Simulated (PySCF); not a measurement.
# C2H9AsOSi2: runs on many settings

Which settings matter for C2H9AsOSi2 (`C=C[Si@@H]([AsH2])O[SiH3]`)?

Computed with PySCF 2.14.0, with density-fitted response routines of our own, on a single molecule in the gas phase. Atoms are numbered from 0 throughout.

### 1 The starting structure

15 atoms, charge 0, multiplicity 1; geometry from: GFN2-xTB.

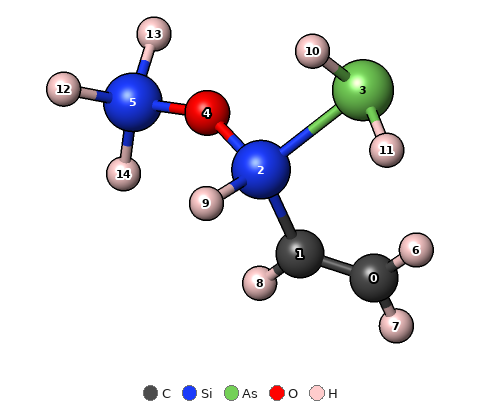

The starting geometry (carbon dark grey, silicon blue, arsenic green, oxygen red, hydrogen pink), atoms numbered.

### 2 Shielding tensors: PBE0/pcSseg-1

Job settings and geometry (Å):

```
{"job": {"kind": "nmr", "xc": "PBE0", "basis": "pcSseg-1"}, "charge": 0, "multiplicity": 1}
C      2.558525    -0.529193    -0.517208
C      1.348467    -0.804036    -0.060532
Si     0.010804     0.508665     0.192372
As     0.480790     2.410089    -1.043784
O     -1.398060    -0.055426    -0.414182
Si    -2.555216    -1.186301    -0.424499
H      2.844165     0.487180    -0.764768
H      3.322091    -1.277622    -0.665872
H      1.101372    -1.832956     0.171202
H     -0.203196     0.640041     1.647251
H     -0.494005     3.245974    -0.271117
H      1.556269     2.819868    -0.074204
H     -3.496740    -0.846538     0.640794
H     -3.131644    -1.076530    -1.760980
H     -1.948035    -2.495225    -0.182041
```

With the program's defaults for keys left out, this is: GIAO PBE0/pcSseg-1 NMR shielding, non-relativistic, gas phase.

Started as:

```bash
$ OMP_NUM_THREADS=1 python probes_run.py task.json out
```

One launch serves the whole session: the jobs run in the order shown.

Output:

```text
coarse grid: 57944 points
cycle   1  E = -2970.6603482723  dE = -3.279e-01  |g| = 1.030e+00  |ddm| = 3.598e+00
cycle   2  E = -2970.4533224319  dE =  2.070e-01  |g| = 1.378e+00  |ddm| = 1.779e+00
cycle   3  E = -2970.7771599257  dE = -3.238e-01  |g| = 2.633e-01  |ddm| = 1.422e+00
cycle   4  E = -2970.7888131524  dE = -1.165e-02  |g| = 5.774e-02  |ddm| = 2.233e-01
cycle   5  E = -2970.7893448701  dE = -5.317e-04  |g| = 1.349e-02  |ddm| = 5.798e-02
cycle   6  E = -2970.7893910859  dE = -4.622e-05  |g| = 4.362e-03  |ddm| = 1.651e-02
cycle   7  E = -2970.7893948610  dE = -3.775e-06  |g| = 1.854e-03  |ddm| = 4.185e-03
final grid: 118904 points
cycle   8  E = -2970.7893824892  dE =  1.648e-06  |g| = 3.148e-03  |ddm| = 4.445e-03
cycle   9  E = -2970.7893770380  dE =  5.451e-06  |g| = 5.552e-03  |ddm| = 6.805e-03
cycle  10  E = -2970.7893850851  dE = -8.047e-06  |g| = 2.004e-04  |ddm| = 4.273e-03
cycle  11  E = -2970.7893850960  dE = -1.084e-08  |g| = 2.789e-05  |ddm| = 2.138e-04
cycle  12  E = -2970.7893850961  dE = -1.182e-10  |g| = 8.970e-06  |ddm| = 2.898e-05
converged SCF energy = -2970.7893850961

GIAO shielding tensors (ppm)
atom      isotropic    diamagn.    paramagn.     s11        s22        s33       span
  0 C       45.865     254.017    -208.153    -76.825     47.319    167.101    243.926
  1 C       39.271     264.001    -224.729    -79.183     26.309    170.688    249.872
  2 Si     347.972     880.543    -532.572    287.344    352.521    404.050    116.706
  3 As    2008.071    2880.539    -872.467   1904.679   2001.205   2118.330    213.651
  4 O      313.081     400.579     -87.498    246.976    332.468    359.798    112.822
  5 Si     391.914     879.882    -487.968    352.936    360.602    462.203    109.267
  6 H       25.839      32.091      -6.252     22.559     24.038     30.920      8.361
  7 H       25.319      28.997      -3.679     22.872     24.549     28.534      5.662
  8 H       24.711      33.077      -8.365     22.324     24.361     27.450      5.126
  9 H       25.517      30.241      -4.724     21.917     24.381     30.253      8.337
 10 H       29.928      29.885       0.042     22.526     24.432     42.825     20.299
 11 H       30.049      30.308      -0.259     22.485     24.898     42.765     20.280
 12 H       26.546      28.974      -2.428     22.937     24.866     31.834      8.897
 13 H       26.607      28.901      -2.294     22.752     25.064     32.005      9.252
 14 H       26.529      29.971      -3.442     22.651     25.485     31.452      8.802
```

It took 36 s on 1 thread of Arm Neoverse V1, shared host; peak memory 0.84 GiB.

Shifts follow as δ = σ(reference) − σ, with reference shieldings (ppm) from runs at the same level and on the same kind of geometry: 1H TMS 31.72, 13C TMS 186.9, 29Si TMS 349.2, 17O H2O 336.1, 75As AsH3 1989. The references are single molecules in the gas phase, so shifts against H2O, NH3, PH3, H3PO4 or CFCl3 are not on the usual liquid scales and can be off by tens of ppm. Shifts against hydride references such as AlH4− lie on their own scale. Atoms listed in one row are averaged.

| atoms | environment | σ (ppm) | δ (ppm) |
| --- | --- | --- | --- |
| C1 | alkene CH | 39.3 | 147.7 |
| C0 | terminal =CH2 carbon | 45.9 | 141.1 |
| H8 | hydrogen on an alkene CH | 24.71 | 7.01 |
| H7 | hydrogen on a terminal =CH2 carbon | 25.32 | 6.40 |
| H9 | hydrogen on a silicon bonded to C, As, O | 25.52 | 6.20 |
| H6 | hydrogen on a terminal =CH2 carbon | 25.84 | 5.88 |
| H12, H13, H14 | hydrogen on a silicon bonded to O | 26.56 | 5.16 |
| H10, H11 | hydrogen on an arsenic bonded to Si | 29.99 | 1.73 |
| Si2 | silicon bonded to C, As, O, H | 348.0 | 1.2 |
| Si5 | silicon bonded to O, 3 H | 391.9 | -42.8 |
| As3 | arsenic bonded to Si, 2 H | 2008 | -19 |
| O4 | oxygen bonded to 2 Si | 313.1 | 23.0 |

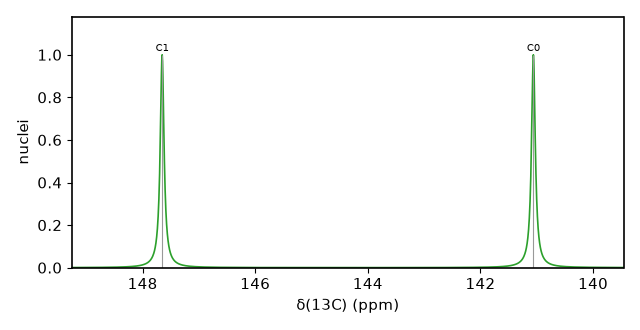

13C lines at the computed shifts, without couplings. Lines are broadened to a width of 0.08 ppm (Lorentzian).

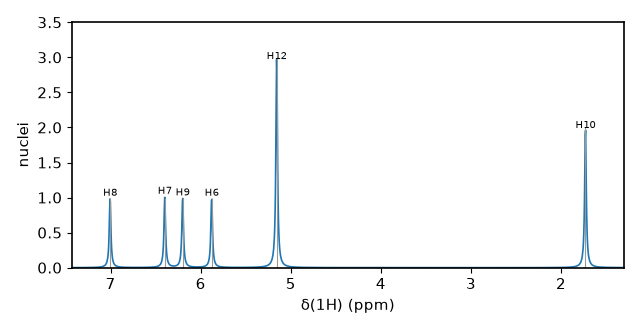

1H lines at the computed shifts, without couplings. Lines are broadened to a width of 0.02 ppm (Lorentzian).

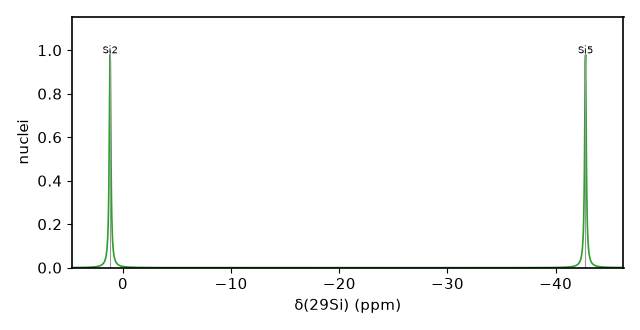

29Si lines at the computed shifts, without couplings. Lines are broadened to a width of 0.18 ppm (Lorentzian).

Charges from the same density, by scheme (e):

| atoms | Mulliken | IAO | Hirshfeld | ESP fit |
| --- | --- | --- | --- | --- |
| C0 | -0.16 | -0.27 | -0.08 | -0.41 |
| C1 | -0.51 | -0.44 | -0.14 | -0.17 |
| Si2 | 1.04 | 0.95 | 0.35 | 0.37 |
| As3 | -0.39 | -0.06 | 0.04 | -0.21 |
| O4 | -0.74 | -0.89 | -0.31 | -0.31 |
| Si5 | 0.73 | 0.89 | 0.39 | 0.58 |

Hirshfeld charges:

C0 -0.08; C1 -0.14; Si2 0.35; As3 0.04; O4 -0.31; Si5 0.39; H6 0.04; H7 0.05; H8 0.04; H9 -0.09; H10 -0.02; H11 -0.03; H12 -0.08; H13 -0.08; H14 -0.08

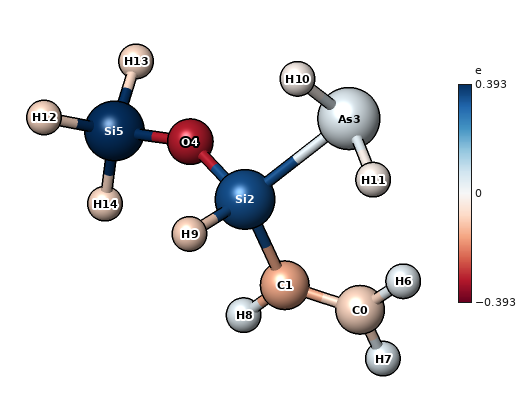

Hirshfeld charges, as colours on the atoms.

Mayer bond orders: C0–C1 2.00, C1–Si2 0.86, Si2–As3 0.92, Si2–O4 0.91, O4–Si5 0.93.

The fields below are evaluated on a grid from the run's orbitals.

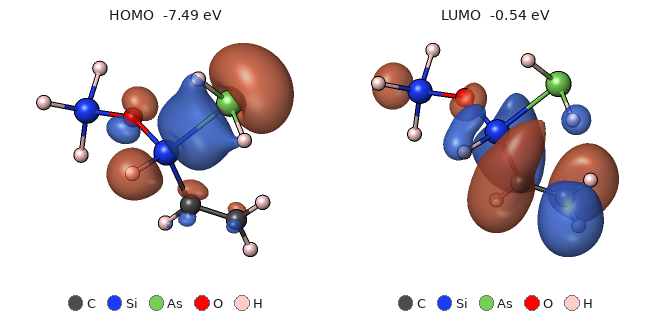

Frontier orbitals at PBE0/pcSseg-1; each surface holds 70 % of the orbital's density, blue and red mark the sign.

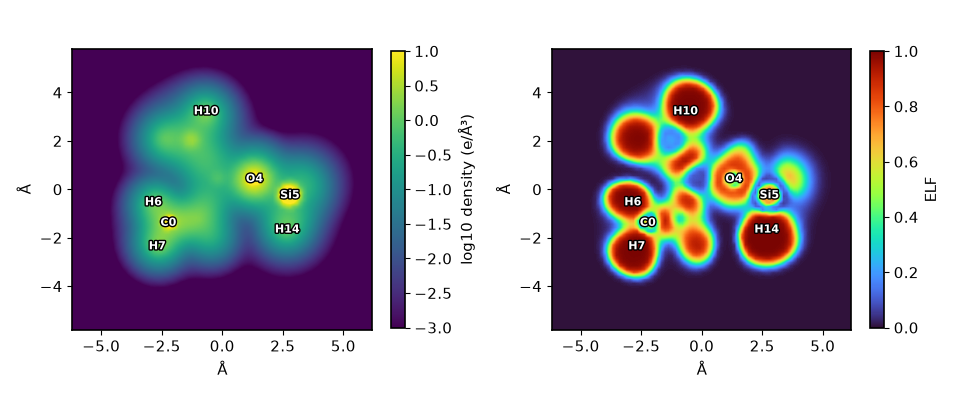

Density (left) and ELF (right) in a plane through or near 7 of the atoms.

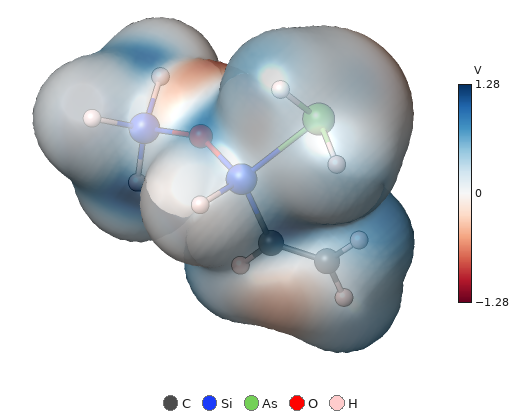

Electrostatic potential on the surface of density 0.002 e/bohr³; red is low, blue high. It runs from -0.62 V near O4 to 1.28 V near H14.

### 3 TDDFT and polarisability: PBE0/def2-SVPD

The job, as its differences from that of step 2:

```diff
@@ -1,2 +1,2 @@
-{"job": {"kind": "nmr", "xc": "PBE0", "basis": "pcSseg-1"}, "charge": 0, "multiplicity": 1}
+{"job": {"kind": "uv", "xc": "PBE0", "basis": "def2-SVPD", "nstates": 6, "ntriplets": 2}, "charge": 0, "multiplicity": 1}
 C      2.558525    -0.529193    -0.517208
```

With the program's defaults for keys left out, this is: TDDFT PBE0/def2-SVPD, vertical, gas phase, core orbitals frozen in the response.

Output:

```text
coarse grid: 57944 points
cycle   1  E = -2970.3870885313  dE = -2.609e-01  |g| = 7.619e-01  |ddm| = 5.467e+00
cycle   2  E = -2970.1754004722  dE =  2.117e-01  |g| = 1.272e+00  |ddm| = 2.484e+00
cycle   3  E = -2970.4963300379  dE = -3.209e-01  |g| = 1.205e-01  |ddm| = 1.645e+00
cycle   4  E = -2970.4992771964  dE = -2.947e-03  |g| = 4.258e-02  |ddm| = 2.526e-01
cycle   5  E = -2970.4997821909  dE = -5.050e-04  |g| = 8.548e-03  |ddm| = 8.120e-02
cycle   6  E = -2970.4997988300  dE = -1.664e-05  |g| = 2.656e-03  |ddm| = 1.447e-02
cycle   7  E = -2970.4998004830  dE = -1.653e-06  |g| = 8.295e-04  |ddm| = 4.221e-03
final grid: 118904 points
cycle   8  E = -2970.4997846104  dE =  2.548e-07  |g| = 1.420e-03  |ddm| = 1.117e-02
cycle   9  E = -2970.4997834198  dE =  1.191e-06  |g| = 2.535e-03  |ddm| = 5.016e-03
cycle  10  E = -2970.4997851613  dE = -1.741e-06  |g| = 7.374e-05  |ddm| = 3.158e-03
cycle  11  E = -2970.4997851626  dE = -1.251e-09  |g| = 1.531e-05  |ddm| = 1.160e-04
cycle  12  E = -2970.4997851626  dE = -6.276e-11  |g| = 6.320e-06  |ddm| = 3.314e-05
converged SCF energy = -2970.4997851626

Static polarisability (au): isotropic 110.566, principal 92.052 114.904 124.741

Singlet excitations
state   eV       nm        f      main configurations
  1   5.7445    215.8   0.00822   H->L 0.94
  2   6.2243    199.2   0.00267   H-2->L 0.86
  3   6.3337    195.8   0.03680   H->L+1 0.54, H->L+2 0.34
  4   6.6121    187.5   0.01913   H->L+2 0.56, H->L+1 0.31
  5   6.7964    182.4   0.08289   H-1->L 0.62, H-3->L 0.12, H-1->L+1 0.09
  6   6.8592    180.8   0.14376   H->L+4 0.51, H->L+3 0.24

Triplet excitations (Tamm-Dancoff, eV): 4.3196 5.4708
```

It took 47 s on 1 thread of Arm Neoverse V1, shared host; peak memory 0.86 GiB.

The orbitals next to the gap, with their largest atomic shares:

| orbital | eV | atoms |
| --- | --- | --- |
| HOMO−3 | -8.77 | O4 27 %, As3 17 %, Si5 12 % |
| HOMO−2 | -8.28 | O4 20 %, C1 20 %, Si2 16 % |
| HOMO−1 | -8.15 | C1 34 %, C0 32 %, As3 12 % |
| HOMO | -7.45 | As3 54 %, Si2 17 %, H9 6 % |
| LUMO | -0.62 | C0 30 %, C1 25 %, Si2 12 % |
| LUMO+1 | 0.00 | As3 20 %, Si2 16 %, Si5 15 % |
| LUMO+2 | 0.29 | As3 32 %, H10 21 %, Si2 12 % |

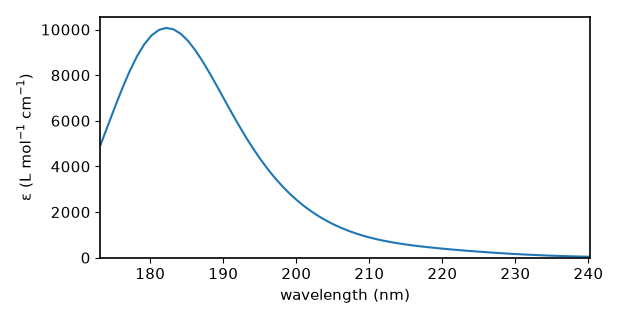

Absorption spectrum: each of the 6 states is a Gaussian band of 0.4 eV half-width at 1/e. Beyond the last state computed it falls off for lack of states.

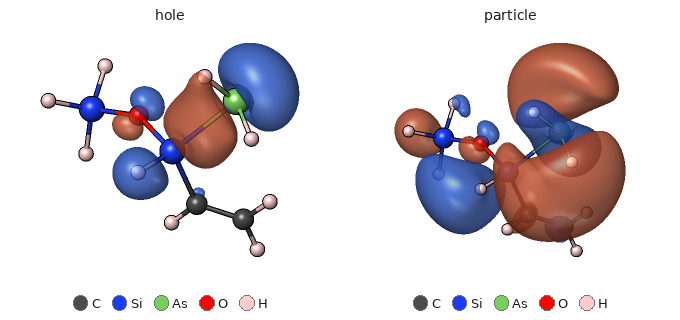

Leading natural transition orbitals of singlet state 6: the electron leaves the hole (left) for the particle orbital (right).

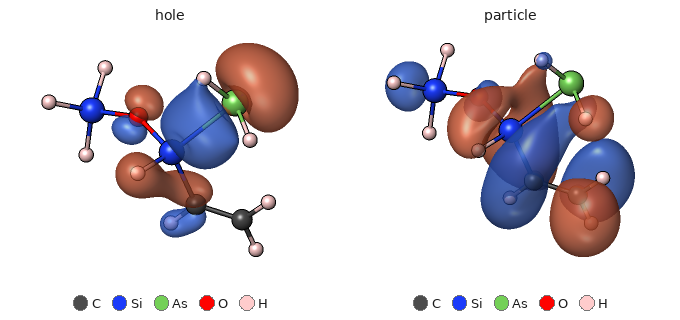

Leading natural transition orbitals of singlet state 1: the electron leaves the hole (left) for the particle orbital (right).

Further results of this job:

| property | computed |
| --- | --- |
| dipole moment (D) | 0.84 |
| polarisability (Å³) | 16.38 |
| HOMO–LUMO gap (eV) | 6.83 |
| −ε(HOMO) (eV) | 7.45 |

### 4 Nuclear shieldings: OPBE/def2-SVP

The job, as its differences from that of step 3:

```diff
@@ -1,2 +1,2 @@
-{"job": {"kind": "uv", "xc": "PBE0", "basis": "def2-SVPD", "nstates": 6, "ntriplets": 2}, "charge": 0, "multiplicity": 1}
+{"job": {"kind": "nmr", "xc": "OPBE", "basis": "def2-SVP", "pop": true, "scf": {"guess": "atom"}}, "charge": 0, "multiplicity": 1}
 C      2.558525    -0.529193    -0.517208
```

Method: GIAO OPBE/def2-SVP NMR shielding, non-relativistic, gas phase.

Output:

```text
final grid: 118904 points
cycle   1  E = -2971.2978703968  dE =  1.162e+00  |g| = 1.225e+00  |ddm| = 4.068e+00
cycle   2  E = -2970.2779874078  dE =  1.020e+00  |g| = 2.393e+00  |ddm| = 4.302e+00
cycle   3  E = -2971.6157445951  dE = -1.338e+00  |g| = 4.132e-01  |ddm| = 3.562e+00
cycle   4  E = -2971.6524707270  dE = -3.673e-02  |g| = 1.584e-01  |ddm| = 5.905e-01
cycle   5  E = -2971.6583881716  dE = -5.917e-03  |g| = 5.510e-02  |ddm| = 2.100e-01
cycle   6  E = -2971.6591361229  dE = -7.480e-04  |g| = 2.659e-02  |ddm| = 7.367e-02
cycle   7  E = -2971.6593405115  dE = -2.044e-04  |g| = 5.083e-03  |ddm| = 3.130e-02
cycle   8  E = -2971.6593472289  dE = -6.717e-06  |g| = 8.226e-04  |ddm| = 6.535e-03
cycle   9  E = -2971.6593473814  dE = -1.525e-07  |g| = 2.682e-04  |ddm| = 1.378e-03
cycle  10  E = -2971.6593474066  dE = -2.520e-08  |g| = 8.862e-05  |ddm| = 5.245e-04
cycle  11  E = -2971.6593474090  dE = -2.397e-09  |g| = 2.550e-05  |ddm| = 1.525e-04
cycle  12  E = -2971.6593474091  dE = -1.855e-10  |g| = 6.227e-06  |ddm| = 4.243e-05
converged SCF energy = -2971.6593474091

GIAO shielding tensors (ppm)
atom      isotropic    diamagn.    paramagn.     s11        s22        s33       span
  0 C       66.851     252.560    -185.709    -38.678     60.779    178.452    217.131
  1 C       63.226     259.764    -196.538    -37.649     46.098    181.230    218.879
  2 Si     401.903     883.920    -482.017    345.942    407.224    452.543    106.600
  3 As    2051.182    2880.294    -829.111   1943.272   2042.385   2167.890    224.617
  4 O      314.549     394.536     -79.986    250.681    332.599    360.369    109.688
  5 Si     442.094     881.731    -439.637    408.649    412.495    505.138     96.489
  6 H       25.993      32.952      -6.959     22.681     24.251     31.048      8.367
  7 H       25.472      29.530      -4.058     23.119     25.001     28.294      5.176
  8 H       24.894      33.335      -8.441     22.435     24.566     27.681      5.246
  9 H       25.320      31.463      -6.143     21.752     24.289     29.919      8.168
 10 H       29.896      29.688       0.207     22.709     24.573     42.406     19.697
 11 H       29.993      30.147      -0.154     22.592     24.952     42.436     19.843
 12 H       26.493      29.615      -3.122     22.939     24.864     31.675      8.736
 13 H       26.562      29.456      -2.893     22.796     25.013     31.877      9.081
 14 H       26.463      30.812      -4.349     22.643     25.436     31.309      8.666
```

Run time: 28 s. Hardware: 1 thread of Arm Neoverse V1, shared host; peak memory 0.66 GiB.

This run: δ C1 132.2, C0 128.6, Si2 -8.4, Si5 -48.6, H8 6.88, H9 6.46 ppm.

### 5 Ultraviolet spectrum: B3LYP/3-21G

The job, as its differences from that of step 4:

```diff
@@ -1,2 +1,2 @@
-{"job": {"kind": "nmr", "xc": "OPBE", "basis": "def2-SVP", "pop": true, "scf": {"guess": "atom"}}, "charge": 0, "multiplicity": 1}
+{"job": {"kind": "uv", "xc": "B3LYP", "basis": "3-21G", "nstates": 3, "ntriplets": 0, "tda": false, "scf": {"level_shift": 0.2, "conv": 1e-07}}, "charge": 0, "multiplicity": 1}
 C      2.558525    -0.529193    -0.517208
```

Level: TDDFT B3LYP/3-21G, vertical, gas phase, core orbitals frozen in the response.

Output:

```text
final grid: 118904 points
cycle   1  E = -2956.9829909190  dE = -1.844e+00  |g| = 8.026e-01  |ddm| = 3.503e+00
cycle   2  E = -2956.9730233123  dE =  9.968e-03  |g| = 9.206e-01  |ddm| = 1.778e+00
cycle   3  E = -2957.1117239161  dE = -1.387e-01  |g| = 1.502e-01  |ddm| = 6.281e-01
cycle   4  E = -2957.1178812384  dE = -6.157e-03  |g| = 1.944e-02  |ddm| = 2.148e-01
cycle   5  E = -2957.1180146610  dE = -1.334e-04  |g| = 7.213e-03  |ddm| = 4.322e-02
cycle   6  E = -2957.1180268142  dE = -1.215e-05  |g| = 3.716e-03  |ddm| = 1.178e-02
cycle   7  E = -2957.1180297845  dE = -2.970e-06  |g| = 1.079e-03  |ddm| = 4.220e-03
cycle   8  E = -2957.1180300873  dE = -3.028e-07  |g| = 2.310e-04  |ddm| = 1.566e-03
cycle   9  E = -2957.1180301145  dE = -2.711e-08  |g| = 6.147e-05  |ddm| = 5.421e-04
level shift removed, Fock matrix diagonalised once more
converged SCF energy = -2957.1180301145

Static polarisability (au): isotropic 86.641, principal 65.293 91.841 102.790

Singlet excitations
state   eV       nm        f      main configurations
  1   5.8386    212.4   0.00649   H->L 0.96
  2   6.3375    195.6   0.00216   H-1->L 0.79, H-2->L 0.16
  3   6.5493    189.3   0.02899   H->L+1 0.76, H->L+2 0.15
```

It took 8 s on 1 thread of Arm Neoverse V1, shared host; peak memory 0.57 GiB.

In short: HOMO -6.91 eV, LUMO -0.22 eV; lowest singlet 5.84 eV.

(Continued in part 2 of 2.)
